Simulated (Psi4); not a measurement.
**BH3 (borane) at CCSD/def2-TZVPPD**

What is the vertical electron affinity of BH3 (borane) at CCSD/def2-TZVPPD? 

Program for the calculation: Psi4 1.11.

### Step 1. The molecule

BH3 has 4 atoms, charge 0, and is taken as a singlet. As SMILES, `B`. Geometry: relaxed at PBE0-D4/def2-TZVP.

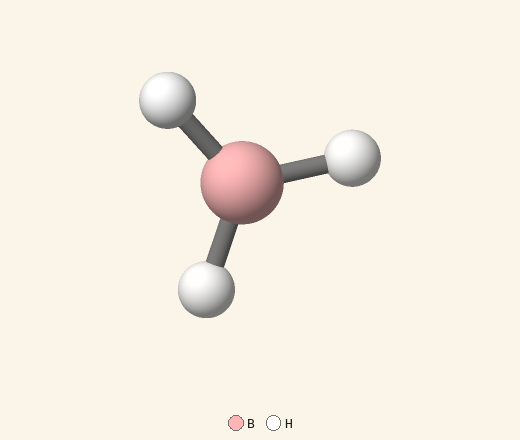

The structure, seen from a chosen angle (boron pink, hydrogen white).

### Step 2. The energy at CCSD/def2-TZVPPD

Contents of run_ase.py:

```python
import numpy as np
from ase.calculators.psi4 import Psi4
from ase import Atoms

a = Atoms(['B', 'H', 'H', 'H'], positions=[
    [0.013900, -0.015100, -0.005100],
    [0.982200, 0.381700, 0.568800],
    [-0.276200, -1.171800, 0.043000],
    [-0.664400, 0.744900, -0.626900],
])
calc = Psi4(atoms=a, method='ccsd', basis='def2-TZVPPD', memory='1600MB', num_threads=1, charge=0, multiplicity=1, label='calc')
calc.psi4.set_options({'puream': True, 'e_convergence': 1e-09, 'd_convergence': 1e-08, 'scf_type': 'pk', 'num_frozen_docc': 1})
a.calc = calc

print(f'energy: {a.get_potential_energy():.6f} eV')
```

Command:

```
$ python run_ase.py
```

calc.dat:

```text
[...]
  Running in c1 symmetry.
[...]
  Nuclear repulsion =    7.418838234776623
[...]
  Multiplicity = 1
[...]
  Nalpha       = 4
  Nbeta        = 4
[...]
    Number of basis functions: 88
[...]
   @RHF iter   1:   -26.39317384276497   -7.29914e-01   9.96392e-04 DIIS/ADIIS
[...]
   @RHF iter   7:   -26.40065588377001   -4.03872e-11   5.91534e-09 DIIS
[...]
    Orbital Energies [Eh]
    ---------------------
    Doubly Occupied:
       1A     -7.612650     2A     -0.703485     3A     -0.497814
       4A     -0.497803
[...]
  @RHF Final Energy:   -26.40065588377001
   => Energetics <=
    Nuclear Repulsion Energy =              7.4188382347766231
    One-Electron Energy =                 -49.0154849169014284
    Two-Electron Energy =                  15.1959907983548010
    Total Energy =                        -26.4006558837700069
[...]
 Multipole Moments:
 ------------------------------------------------------------------------------------
     Multipole            Electronic (a.u.)      Nuclear  (a.u.)        Total (a.u.)
 ------------------------------------------------------------------------------------
 L = 1.  Multiply by 2.5417464519 to convert [e a0] to [Debye]
 Dipole X            :          0.0001064           -0.0000804            0.0000260
 Dipole Y            :         -0.0000944            0.0000804           -0.0000140
 Dipole Z            :         -0.0002294            0.0001608           -0.0000686
 Magnitude           :                                                    0.0000746
[...]
      * MP2 total energy                      =  -26.514187277472750
[...]
      * CCSD total energy                     =  -26.536007894187687
```

On the terminal:

```text
energy: -722.081554 eV
```

Wall time 8.4 s (1 thread of Intel Xeon 6975P-C (Granite Rapids), shared host); peak memory 0.98 GiB.

### Step 3. The doublet anion at the same level

Contents of bh3.xyz:

```xyz
4
BH3
B      0.013900    -0.015100    -0.005100
H      0.982200     0.381700     0.568800
H     -0.276200    -1.171800     0.043000
H     -0.664400     0.744900    -0.626900
```

Contents of calc.py:

```python
import psi4

psi4.set_memory('1600 MB')
psi4.set_num_threads(1)
psi4.core.set_output_file('psi4.out', False)

with open('bh3.xyz') as f:
    atoms = ''.join(f.readlines()[2:])
geom = psi4.geometry('-1 2\n' + atoms + 'symmetry c1')

psi4.set_options({
    'reference': 'uhf',
    'puream': True,
    'e_convergence': 1e-09,
    'd_convergence': 1e-08,
    'scf_type': 'pk',
    'num_frozen_docc': 1,
    'maxiter': 100,
})

e_tot = psi4.energy('ccsd/def2-TZVPPD')
print(f'ccsd/def2-TZVPPD energy: {e_tot:.10f} Eh')
```

Command:

```
$ python calc.py
```

psi4.out:

```text
[...]
  Running in c1 symmetry.
[...]
  Nuclear repulsion =    7.418838234776623
[...]
  Multiplicity = 2
[...]
  Nalpha       = 5
  Nbeta        = 4
[...]
    Number of basis functions: 88
[...]
   @UHF iter   1:   -26.29652015328508   -6.33260e-01   3.19019e-03 DIIS/ADIIS
[...]
   @UHF iter  11:   -26.36537650614410   -6.64215e-11   8.67127e-09 DIIS
[...]
   @S^2 Observed:                7.588831794E-01
[...]
    Orbital Energies [Eh]
    ---------------------
    Alpha Occupied:
       1A     -7.312697     2A     -0.453744     3A     -0.226911
       4A     -0.226901     5A      0.011860
    Alpha Virtual:
       6A      0.183097     7A      0.302466     8A      0.302467
       9A      0.310362    10A      0.310364    11A      0.331913
      12A      0.339080    13A      0.339083    14A      0.384296
      15A      0.418422    16A      0.508907    17A      0.533021
      18A      0.533023    19A      0.540286    20A      0.563211
      21A      0.563212    22A      0.566032    23A      0.566033
      24A      0.609726    25A      0.676516    26A      0.699409
[...]
  @UHF Final Energy:   -26.36537650614410
   => Energetics <=
    Nuclear Repulsion Energy =              7.4188382347766231
    One-Electron Energy =                 -51.1948111095537683
    Two-Electron Energy =                  17.4105963686330441
    Total Energy =                        -26.3653765061441021
  UHF NO Occupations:
  HONO-2 :    3  A 1.9994931
  HONO-1 :    4  A 1.9965666
  HONO-0 :    5  A 1.0000000
  LUNO+0 :    6  A 0.0034334
  LUNO+1 :    7  A 0.0005069
[...]
 Multipole Moments:
 ------------------------------------------------------------------------------------
     Multipole            Electronic (a.u.)      Nuclear  (a.u.)        Total (a.u.)
 ------------------------------------------------------------------------------------
 L = 1.  Multiply by 2.5417464519 to convert [e a0] to [Debye]
 Dipole X            :         -0.0001081           -0.0000804           -0.0001885
 Dipole Y            :         -0.0000235            0.0000804            0.0000569
 Dipole Z            :          0.0000737            0.0001608            0.0002345
 Magnitude           :                                                    0.0003062
[...]
      * MP2 total energy                      =  -26.501870908950220
[...]
      * CCSD total energy                     =  -26.523623955609160
```

On the terminal:

```text
ccsd/def2-TZVPPD energy: -26.5236239556 Eh
```

Wall time 22 s (1 thread of Intel Xeon 6975P-C (Granite Rapids), shared host); peak memory 0.97 GiB.

### Step 4. Results

Level: CCSD/def2-TZVPPD, 1 core orbital frozen.

```
                                                                 quantity         value
                                                singlet BH3: total energy  -26.53601 Eh
                         singlet BH3: HOMO energy (Hartree–Fock orbitals)     -13.55 eV
                         singlet BH3: LUMO energy (Hartree–Fock orbitals)       1.31 eV
                       singlet BH3: HOMO–LUMO gap (Hartree–Fock orbitals)      14.85 eV
                  singlet BH3: correlation energy (1 core orbital frozen)    -135.4 mEh
                                               singlet BH3: T1 diagnostic         0.006
                                              doublet anion: total energy  -26.52362 Eh
doublet anion: HOMO energy (Hartree–Fock orbitals) (highest over α and β)       0.32 eV
 doublet anion: LUMO energy (Hartree–Fock orbitals) (lowest over α and β)       4.98 eV
                doublet anion: correlation energy (1 core orbital frozen)    -158.2 mEh
                         doublet anion: ⟨S²⟩ of the reference determinant         0.759
                                             doublet anion: T1 diagnostic         0.016
                        vertical electron affinity (to the doublet anion)     -0.337 eV
```

**Reading.** The anion lies 0.34 eV (32.5 kJ/mol) above the neutral: the electron isn't bound at this level, and such a value depends on the basis. The HOMO (doublet anion) lies at positive energy, 0.32 eV: the electron is unbound at this level or held by a compact basis; values depend on the basis.
